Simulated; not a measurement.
CHBFNSe: molecular dynamics (part 1 of 4)

CHBFNSe, computed with UKS BLYP/def2-SVP.

It belongs to a series of runs on one base structure; here: dynamics from the highest image of the converged band. Figures and captions count atoms from 1; the log counts them from 0 in places.

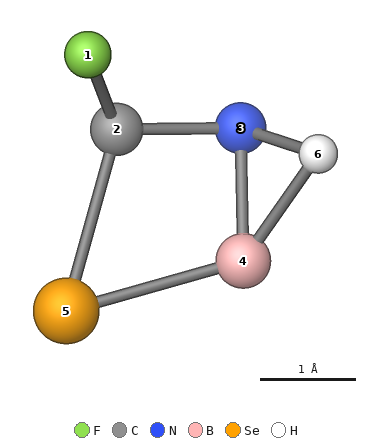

**Figure 1.** The input geometry (ball-and-stick view, seen at a tilt; atoms are numbered from 1 in the order of the input).

### Input
```yaml
crystal:
  periodic: [false, false, false]
  atoms:
    - { symbol: F, position_ang: [1.021415, -1.45072, 0.297302] }
    - { symbol: C, position_ang: [0.177121, -0.696913, -0.427398] }
    - { symbol: "N", position_ang: [-0.992399, -0.255908, 0.17591] }
    - { symbol: B, position_ang: [-0.400304, 1.081711, 0.014621] }
    - { symbol: Se, position_ang: [0.98809, 0.879939, -1.33407] }
    - { symbol: H, position_ang: [-0.751823, 0.37779, 1.227435] }
magnetization:
  spin_polarized: true
basis:
  gaussian: { orbitals: def2-SVP }
hamiltonian:
  xc: blyp
md:
  timestep: 0.5
  n_steps: 200
  ensemble: nve
  temperature: 300.0
  initial_velocities: maxwell_boltzmann
  seed: 7450
```

Run on 2 threads of Arm Neoverse V2, 24 GiB of memory available, shared host.

Command:
```bash
dft run input.yaml --threads 2 --pin off --max-ram 3072MiB --backend cpu --events-out ev --progress --plain --runs-dir out
```

### Output
```
Engine: dft, aarch64-unknown-linux-gnu
Functional definition: BLYP
  parameter beta = 0.0042
  parameter a = 0.04918
  parameter b = 0.132
  parameter c = 0.2533
  parameter d = 0.349
  exchange = b88_x(beta = beta)
  correlation = lyp_c(a = a, b = b, c = c, d = d)
1036 factors; their error is unknown
mean field evaluation 1: about -71260.9590 eV, gradient 4.4e1 eV
mean field evaluation 2: about -71172.1434 eV, gradient 1.1e2 eV
mean field evaluation 4: about -71267.9984 eV, gradient 1.8e1 eV
mean field evaluation 8: about -71269.6984 eV, gradient 3.1e-1 eV
mean field evaluation 16: about -71269.5560 eV, gradient 1.3e-3 eV
mean field -71269.55600873 eV, -2619.1078750806 hartree, gradient 3.9e-5 eV, S^2 0.000000; 1 other end points of the search recorded, 0 dependent functions left out
the calculation of the forces begins
reference -71269.55626122 eV, -2619.1078843595 hartree; 31, 31 occupied and 62, 62 virtual orbitals, 1036 factors
md step     0: t =     0.00 fs  T =   300.0 K  F+E_penalty+E_count = -71269.55600873 eV  E_kin = 0.155112 eV  conserved = -71269.40089673 eV  (48 SCF iters)
these checks for a lower state are left out or cut short: starts, cluster_reference, orbital_swaps, neighbouring_geometries, increment
1036 factors; their error is unknown
mean field evaluation 32: about -71269.5551 eV, gradient 1.3e-5 eV
mean field -71269.55512320 eV, -2619.1078425382 hartree, gradient 1.3e-5 eV, S^2 0.000000; 0 other end points of the search recorded, 0 dependent functions left out
the calculation of the forces begins
reference -71269.55537573 eV, -2619.1078518182 hartree; 31, 31 occupied and 62, 62 virtual orbitals, 1036 factors
md step     1: t =     0.50 fs  T =   298.3 K  F+E_penalty+E_count = -71269.55512320 eV  E_kin = 0.154227 eV  conserved = -71269.40089571 eV  (40 SCF iters)
[... from here on the SCF iterations and repeated set-up lines of each step are left out, up to the last step ...]
md step     2: t =     1.00 fs  T =   293.2 K  F+E_penalty+E_count = -71269.55250024 eV  E_kin = 0.151613 eV  conserved = -71269.40088766 eV  (39 SCF iters)
md step     3: t =     1.50 fs  T =   285.1 K  F+E_penalty+E_count = -71269.54828321 eV  E_kin = 0.147411 eV  conserved = -71269.40087258 eV  (39 SCF iters)
md step     4: t =     2.00 fs  T =   274.4 K  F+E_penalty+E_count = -71269.54272201 eV  E_kin = 0.141870 eV  conserved = -71269.40085231 eV  (39 SCF iters)
md step     5: t =     2.50 fs  T =   261.7 K  F+E_penalty+E_count = -71269.53614684 eV  E_kin = 0.135318 eV  conserved = -71269.40082886 eV  (39 SCF iters)
md step     6: t =     3.00 fs  T =   247.8 K  F+E_penalty+E_count = -71269.52893308 eV  E_kin = 0.128128 eV  conserved = -71269.40080555 eV  (39 SCF iters)
md step     7: t =     3.50 fs  T =   233.4 K  F+E_penalty+E_count = -71269.52145641 eV  E_kin = 0.120672 eV  conserved = -71269.40078476 eV  (39 SCF iters)
md step     8: t =     4.00 fs  T =   219.1 K  F+E_penalty+E_count = -71269.51405115 eV  E_kin = 0.113283 eV  conserved = -71269.40076829 eV  (40 SCF iters)
md step     9: t =     4.50 fs  T =   205.4 K  F+E_penalty+E_count = -71269.50697752 eV  E_kin = 0.106219 eV  conserved = -71269.40075808 eV  (40 SCF iters)
md step    10: t =     5.00 fs  T =   192.7 K  F+E_penalty+E_count = -71269.50040045 eV  E_kin = 0.099647 eV  conserved = -71269.40075384 eV  (41 SCF iters)
md step    11: t =     5.50 fs  T =   181.1 K  F+E_penalty+E_count = -71269.49439002 eV  E_kin = 0.093635 eV  conserved = -71269.40075453 eV  (39 SCF iters)
md step    12: t =     6.00 fs  T =   170.5 K  F+E_penalty+E_count = -71269.48893727 eV  E_kin = 0.088179 eV  conserved = -71269.40075823 eV  (41 SCF iters)
md step    13: t =     6.50 fs  T =   161.0 K  F+E_penalty+E_count = -71269.48398330 eV  E_kin = 0.083220 eV  conserved = -71269.40076284 eV  (41 SCF iters)
md step    14: t =     7.00 fs  T =   152.2 K  F+E_penalty+E_count = -71269.47945343 eV  E_kin = 0.078687 eV  conserved = -71269.40076631 eV  (41 SCF iters)
md step    15: t =     7.50 fs  T =   144.1 K  F+E_penalty+E_count = -71269.47528968 eV  E_kin = 0.074523 eV  conserved = -71269.40076710 eV  (40 SCF iters)
md step    16: t =     8.00 fs  T =   136.8 K  F+E_penalty+E_count = -71269.47147514 eV  E_kin = 0.070711 eV  conserved = -71269.40076436 eV  (42 SCF iters)
md step    17: t =     8.50 fs  T =   130.1 K  F+E_penalty+E_count = -71269.46804710 eV  E_kin = 0.067289 eV  conserved = -71269.40075837 eV  (41 SCF iters)
md step    18: t =     9.00 fs  T =   124.5 K  F+E_penalty+E_count = -71269.46509643 eV  E_kin = 0.064347 eV  conserved = -71269.40074957 eV  (42 SCF iters)
md step    19: t =     9.50 fs  T =   119.9 K  F+E_penalty+E_count = -71269.46275804 eV  E_kin = 0.062019 eV  conserved = -71269.40073922 eV  (41 SCF iters)
md step    20: t =    10.00 fs  T =   116.9 K  F+E_penalty+E_count = -71269.46119214 eV  E_kin = 0.060463 eV  conserved = -71269.40072876 eV  (41 SCF iters)
md step    21: t =    10.50 fs  T =   115.7 K  F+E_penalty+E_count = -71269.46056208 eV  E_kin = 0.059843 eV  conserved = -71269.40071957 eV  (41 SCF iters)
md step    22: t =    11.00 fs  T =   116.6 K  F+E_penalty+E_count = -71269.46101147 eV  E_kin = 0.060298 eV  conserved = -71269.40071299 eV  (41 SCF iters)
md step    23: t =    11.50 fs  T =   119.8 K  F+E_penalty+E_count = -71269.46264322 eV  E_kin = 0.061933 eV  conserved = -71269.40071008 eV  (49 SCF iters)
md step    24: t =    12.00 fs  T =   125.3 K  F+E_penalty+E_count = -71269.46550256 eV  E_kin = 0.064791 eV  conserved = -71269.40071154 eV  (40 SCF iters)
md step    25: t =    12.50 fs  T =   133.2 K  F+E_penalty+E_count = -71269.46956537 eV  E_kin = 0.068848 eV  conserved = -71269.40071771 eV  (40 SCF iters)
md step    26: t =    13.00 fs  T =   143.1 K  F+E_penalty+E_count = -71269.47473229 eV  E_kin = 0.074004 eV  conserved = -71269.40072855 eV  (40 SCF iters)
md step    27: t =    13.50 fs  T =   154.9 K  F+E_penalty+E_count = -71269.48082915 eV  E_kin = 0.080085 eV  conserved = -71269.40074366 eV  (41 SCF iters)
md step    28: t =    14.00 fs  T =   168.0 K  F+E_penalty+E_count = -71269.48761392 eV  E_kin = 0.086852 eV  conserved = -71269.40076220 eV  (40 SCF iters)
md step    29: t =    14.50 fs  T =   181.8 K  F+E_penalty+E_count = -71269.49479048 eV  E_kin = 0.094008 eV  conserved = -71269.40078292 eV  (40 SCF iters)
md step    30: t =    15.00 fs  T =   195.8 K  F+E_penalty+E_count = -71269.50202909 eV  E_kin = 0.101225 eV  conserved = -71269.40080419 eV  (40 SCF iters)
md step    31: t =    15.50 fs  T =   209.2 K  F+E_penalty+E_count = -71269.50899334 eV  E_kin = 0.108169 eV  conserved = -71269.40082398 eV  (39 SCF iters)
md step    32: t =    16.00 fs  T =   221.5 K  F+E_penalty+E_count = -71269.51537234 eV  E_kin = 0.114533 eV  conserved = -71269.40083983 eV  (38 SCF iters)
md step    33: t =    16.50 fs  T =   232.2 K  F+E_penalty+E_count = -71269.52091764 eV  E_kin = 0.120068 eV  conserved = -71269.40084993 eV  (38 SCF iters)
md step    34: t =    17.00 fs  T =   241.0 K  F+E_penalty+E_count = -71269.52547804 eV  E_kin = 0.124626 eV  conserved = -71269.40085200 eV  (40 SCF iters)
md step    35: t =    17.50 fs  T =   247.9 K  F+E_penalty+E_count = -71269.52903292 eV  E_kin = 0.128188 eV  conserved = -71269.40084446 eV  (40 SCF iters)
md step    36: t =    18.00 fs  T =   253.2 K  F+E_penalty+E_count = -71269.53171553 eV  E_kin = 0.130889 eV  conserved = -71269.40082682 eV  (40 SCF iters)
md step    37: t =    18.50 fs  T =   257.3 K  F+E_penalty+E_count = -71269.53382149 eV  E_kin = 0.133022 eV  conserved = -71269.40079938 eV  (40 SCF iters)
md step    38: t =    19.00 fs  T =   261.2 K  F+E_penalty+E_count = -71269.53580071 eV  E_kin = 0.135037 eV  conserved = -71269.40076407 eV  (40 SCF iters)
md step    39: t =    19.50 fs  T =   265.9 K  F+E_penalty+E_count = -71269.53822853 eV  E_kin = 0.137505 eV  conserved = -71269.40072306 eV  (40 SCF iters)
md step    40: t =    20.00 fs  T =   272.9 K  F+E_penalty+E_count = -71269.54176449 eV  E_kin = 0.141084 eV  conserved = -71269.40068044 eV  (40 SCF iters)
md step    41: t =    20.50 fs  T =   283.3 K  F+E_penalty+E_count = -71269.54709815 eV  E_kin = 0.146459 eV  conserved = -71269.40063917 eV  (39 SCF iters)
md step    42: t =    21.00 fs  T =   298.4 K  F+E_penalty+E_count = -71269.55490082 eV  E_kin = 0.154299 eV  conserved = -71269.40060160 eV  (39 SCF iters)
md step    43: t =    21.50 fs  T =   319.5 K  F+E_penalty+E_count = -71269.56578907 eV  E_kin = 0.165220 eV  conserved = -71269.40056905 eV  (39 SCF iters)
md step    44: t =    22.00 fs  T =   347.7 K  F+E_penalty+E_count = -71269.58030926 eV  E_kin = 0.179768 eV  conserved = -71269.40054115 eV  (39 SCF iters)
md step    45: t =    22.50 fs  T =   383.8 K  F+E_penalty+E_count = -71269.59894648 eV  E_kin = 0.198430 eV  conserved = -71269.40051631 eV  (39 SCF iters)
md step    46: t =    23.00 fs  T =   428.7 K  F+E_penalty+E_count = -71269.62215219 eV  E_kin = 0.221659 eV  conserved = -71269.40049316 eV  (40 SCF iters)
md step    47: t =    23.50 fs  T =   483.3 K  F+E_penalty+E_count = -71269.65037646 eV  E_kin = 0.249905 eV  conserved = -71269.40047131 eV  (40 SCF iters)
md step    48: t =    24.00 fs  T =   548.6 K  F+E_penalty+E_count = -71269.68408644 eV  E_kin = 0.283636 eV  conserved = -71269.40045082 eV  (76 SCF iters)
md step    49: t =    24.50 fs  T =   625.3 K  F+E_penalty+E_count = -71269.72375978 eV  E_kin = 0.323323 eV  conserved = -71269.40043650 eV  (59 SCF iters)
md step    50: t =    25.00 fs  T =   714.4 K  F+E_penalty+E_count = -71269.76982822 eV  E_kin = 0.369393 eV  conserved = -71269.40043516 eV  (52 SCF iters)
md step    51: t =    25.50 fs  T =   816.4 K  F+E_penalty+E_count = -71269.82257867 eV  E_kin = 0.422123 eV  conserved = -71269.40045607 eV  (54 SCF iters)
md step    52: t =    26.00 fs  T =   931.3 K  F+E_penalty+E_count = -71269.88201601 eV  E_kin = 0.481508 eV  conserved = -71269.40050848 eV  (55 SCF iters)
md step    53: t =    26.50 fs  T =  1058.2 K  F+E_penalty+E_count = -71269.94771546 eV  E_kin = 0.547115 eV  conserved = -71269.40060005 eV  (56 SCF iters)
md step    54: t =    27.00 fs  T =  1195.2 K  F+E_penalty+E_count = -71270.01869762 eV  E_kin = 0.617963 eV  conserved = -71269.40073422 eV  (54 SCF iters)
md step    55: t =    27.50 fs  T =  1339.3 K  F+E_penalty+E_count = -71270.09336543 eV  E_kin = 0.692458 eV  conserved = -71269.40090735 eV  (54 SCF iters)
md step    56: t =    28.00 fs  T =  1486.2 K  F+E_penalty+E_count = -71270.16953635 eV  E_kin = 0.768427 eV  conserved = -71269.40110932 eV  (54 SCF iters)
md step    57: t =    28.50 fs  T =  1630.9 K  F+E_penalty+E_count = -71270.24457481 eV  E_kin = 0.843249 eV  conserved = -71269.40132552 eV  (56 SCF iters)
md step    58: t =    29.00 fs  T =  1767.9 K  F+E_penalty+E_count = -71270.31560168 eV  E_kin = 0.914061 eV  conserved = -71269.40154055 eV  (54 SCF iters)
md step    59: t =    29.50 fs  T =  1891.5 K  F+E_penalty+E_count = -71270.37973210 eV  E_kin = 0.977992 eV  conserved = -71269.40174059 eV  (57 SCF iters)
md step    60: t =    30.00 fs  T =  1996.7 K  F+E_penalty+E_count = -71270.43430481 eV  E_kin = 1.032391 eV  conserved = -71269.40191406 eV  (55 SCF iters)
md step    61: t =    30.50 fs  T =  2079.2 K  F+E_penalty+E_count = -71270.47708671 eV  E_kin = 1.075035 eV  conserved = -71269.40205145 eV  (56 SCF iters)
md step    62: t =    31.00 fs  T =  2135.8 K  F+E_penalty+E_count = -71270.50645398 eV  E_kin = 1.104312 eV  conserved = -71269.40214225 eV  (54 SCF iters)
md step    63: t =    31.50 fs  T =  2165.0 K  F+E_penalty+E_count = -71270.52156161 eV  E_kin = 1.119384 eV  conserved = -71269.40217809 eV  (43 SCF iters)
md step    64: t =    32.00 fs  T =  2166.8 K  F+E_penalty+E_count = -71270.52247330 eV  E_kin = 1.120321 eV  conserved = -71269.40215219 eV  (41 SCF iters)
md step    65: t =    32.50 fs  T =  2143.3 K  F+E_penalty+E_count = -71270.51022901 eV  E_kin = 1.108165 eV  conserved = -71269.40206450 eV  (41 SCF iters)
md step    66: t =    33.00 fs  T =  2098.3 K  F+E_penalty+E_count = -71270.48680284 eV  E_kin = 1.084880 eV  conserved = -71269.40192326 eV  (41 SCF iters)
md step    67: t =    33.50 fs  T =  2036.9 K  F+E_penalty+E_count = -71270.45492962 eV  E_kin = 1.053184 eV  conserved = -71269.40174527 eV  (40 SCF iters)
md step    68: t =    34.00 fs  T =  1965.5 K  F+E_penalty+E_count = -71270.41781637 eV  E_kin = 1.016268 eV  conserved = -71269.40154882 eV  (40 SCF iters)
md step    69: t =    34.50 fs  T =  1890.5 K  F+E_penalty+E_count = -71270.37880884 eV  E_kin = 0.977454 eV  conserved = -71269.40135487 eV  (40 SCF iters)
md step    70: t =    35.00 fs  T =  1817.8 K  F+E_penalty+E_count = -71270.34105064 eV  E_kin = 0.939870 eV  conserved = -71269.40118111 eV  (40 SCF iters)
md step    71: t =    35.50 fs  T =  1752.6 K  F+E_penalty+E_count = -71270.30718981 eV  E_kin = 0.906149 eV  conserved = -71269.40104127 eV  (40 SCF iters)
md step    72: t =    36.00 fs  T =  1698.5 K  F+E_penalty+E_count = -71270.27915702 eV  E_kin = 0.878214 eV  conserved = -71269.40094315 eV  (40 SCF iters)
md step    73: t =    36.50 fs  T =  1657.8 K  F+E_penalty+E_count = -71270.25804813 eV  E_kin = 0.857162 eV  conserved = -71269.40088628 eV  (40 SCF iters)
md step    74: t =    37.00 fs  T =  1631.0 K  F+E_penalty+E_count = -71270.24414244 eV  E_kin = 0.843282 eV  conserved = -71269.40086076 eV  (40 SCF iters)
md step    75: t =    37.50 fs  T =  1617.3 K  F+E_penalty+E_count = -71270.23707809 eV  E_kin = 0.836231 eV  conserved = -71269.40084679 eV  (40 SCF iters)
md step    76: t =    38.00 fs  T =  1615.7 K  F+E_penalty+E_count = -71270.23618442 eV  E_kin = 0.835364 eV  conserved = -71269.40082012 eV  (39 SCF iters)
md step    77: t =    38.50 fs  T =  1624.9 K  F+E_penalty+E_count = -71270.24089695 eV  E_kin = 0.840134 eV  conserved = -71269.40076291 eV  (39 SCF iters)
md step    78: t =    39.00 fs  T =  1644.8 K  F+E_penalty+E_count = -71270.25108655 eV  E_kin = 0.850407 eV  conserved = -71269.40067947 eV  (39 SCF iters)
md step    79: t =    39.50 fs  T =  1675.8 K  F+E_penalty+E_count = -71270.26707777 eV  E_kin = 0.866472 eV  conserved = -71269.40060601 eV  (40 SCF iters)
md step    80: t =    40.00 fs  T =  1718.7 K  F+E_penalty+E_count = -71270.28921819 eV  E_kin = 0.888616 eV  conserved = -71269.40060179 eV  (40 SCF iters)
md step    81: t =    40.50 fs  T =  1772.4 K  F+E_penalty+E_count = -71270.31712459 eV  E_kin = 0.916406 eV  conserved = -71269.40071815 eV  (49 SCF iters)
md step    82: t =    41.00 fs  T =  1833.7 K  F+E_penalty+E_count = -71270.34903427 eV  E_kin = 0.948072 eV  conserved = -71269.40096227 eV  (39 SCF iters)
md step    83: t =    41.50 fs  T =  1896.3 K  F+E_penalty+E_count = -71270.38175166 eV  E_kin = 0.980468 eV  conserved = -71269.40128342 eV  (39 SCF iters)
md step    84: t =    42.00 fs  T =  1952.9 K  F+E_penalty+E_count = -71270.41134815 eV  E_kin = 1.009748 eV  conserved = -71269.40160017 eV  (39 SCF iters)
md step    85: t =    42.50 fs  T =  1996.8 K  F+E_penalty+E_count = -71270.43426202 eV  E_kin = 1.032423 eV  conserved = -71269.40183943 eV  (39 SCF iters)
md step    86: t =    43.00 fs  T =  2023.6 K  F+E_penalty+E_count = -71270.44824199 eV  E_kin = 1.046275 eV  conserved = -71269.40196713 eV  (39 SCF iters)
md step    87: t =    43.50 fs  T =  2032.2 K  F+E_penalty+E_count = -71270.45272932 eV  E_kin = 1.050739 eV  conserved = -71269.40199010 eV  (39 SCF iters)
md step    88: t =    44.00 fs  T =  2024.4 K  F+E_penalty+E_count = -71270.44865151 eV  E_kin = 1.046710 eV  conserved = -71269.40194175 eV  (39 SCF iters)
md step    89: t =    44.50 fs  T =  2003.7 K  F+E_penalty+E_count = -71270.43784696 eV  E_kin = 1.035985 eV  conserved = -71269.40186181 eV  (39 SCF iters)
md step    90: t =    45.00 fs  T =  1974.0 K  F+E_penalty+E_count = -71270.42239986 eV  E_kin = 1.020613 eV  conserved = -71269.40178716 eV  (39 SCF iters)
md step    91: t =    45.50 fs  T =  1938.6 K  F+E_penalty+E_count = -71270.40406229 eV  E_kin = 1.002320 eV  conserved = -71269.40174186 eV  (39 SCF iters)
md step    92: t =    46.00 fs  T =  1899.5 K  F+E_penalty+E_count = -71270.38386295 eV  E_kin = 0.982125 eV  conserved = -71269.40173836 eV  (39 SCF iters)
md step    93: t =    46.50 fs  T =  1857.0 K  F+E_penalty+E_count = -71270.36191447 eV  E_kin = 0.960138 eV  conserved = -71269.40177681 eV  (39 SCF iters)
md step    94: t =    47.00 fs  T =  1809.5 K  F+E_penalty+E_count = -71270.33742412 eV  E_kin = 0.935580 eV  conserved = -71269.40184413 eV  (39 SCF iters)
md step    95: t =    47.50 fs  T =  1754.2 K  F+E_penalty+E_count = -71270.30891116 eV  E_kin = 0.906995 eV  conserved = -71269.40191604 eV  (39 SCF iters)
md step    96: t =    48.00 fs  T =  1687.8 K  F+E_penalty+E_count = -71270.27461130 eV  E_kin = 0.872652 eV  conserved = -71269.40195959 eV  (39 SCF iters)
md step    97: t =    48.50 fs  T =  1607.4 K  F+E_penalty+E_count = -71270.23302480 eV  E_kin = 0.831085 eV  conserved = -71269.40193945 eV  (39 SCF iters)
md step    98: t =    49.00 fs  T =  1511.8 K  F+E_penalty+E_count = -71270.18350299 eV  E_kin = 0.781672 eV  conserved = -71269.40183126 eV  (40 SCF iters)
md step    99: t =    49.50 fs  T =  1402.3 K  F+E_penalty+E_count = -71270.12669489 eV  E_kin = 0.725064 eV  conserved = -71269.40163089 eV  (40 SCF iters)
md step   100: t =    50.00 fs  T =  1282.9 K  F+E_penalty+E_count = -71270.06468864 eV  E_kin = 0.663326 eV  conserved = -71269.40136252 eV  (40 SCF iters)
md step   101: t =    50.50 fs  T =  1159.8 K  F+E_penalty+E_count = -71270.00073349 eV  E_kin = 0.599661 eV  conserved = -71269.40107217 eV  (39 SCF iters)
md step   102: t =    51.00 fs  T =  1040.1 K  F+E_penalty+E_count = -71269.93860640 eV  E_kin = 0.537794 eV  conserved = -71269.40081232 eV  (40 SCF iters)
md step   103: t =    51.50 fs  T =   930.7 K  F+E_penalty+E_count = -71269.88184643 eV  E_kin = 0.481224 eV  conserved = -71269.40062226 eV  (40 SCF iters)
md step   104: t =    52.00 fs  T =   836.7 K  F+E_penalty+E_count = -71269.83314533 eV  E_kin = 0.432631 eV  conserved = -71269.40051442 eV  (40 SCF iters)
md step   105: t =    52.50 fs  T =   761.3 K  F+E_penalty+E_count = -71269.79409777 eV  E_kin = 0.393621 eV  conserved = -71269.40047667 eV  (41 SCF iters)
md step   106: t =    53.00 fs  T =   705.6 K  F+E_penalty+E_count = -71269.76531400 eV  E_kin = 0.364830 eV  conserved = -71269.40048424 eV  (49 SCF iters)
md step   107: t =    53.50 fs  T =   669.6 K  F+E_penalty+E_count = -71269.74674054 eV  E_kin = 0.346228 eV  conserved = -71269.40051236 eV  (42 SCF iters)
```

Timing: the BLYP/def2-SVP dynamics run behind this (6 atoms in its input) needed 7.4 min on 2 threads of Arm Neoverse V2. The machine was shared with other jobs. The program was a development build.
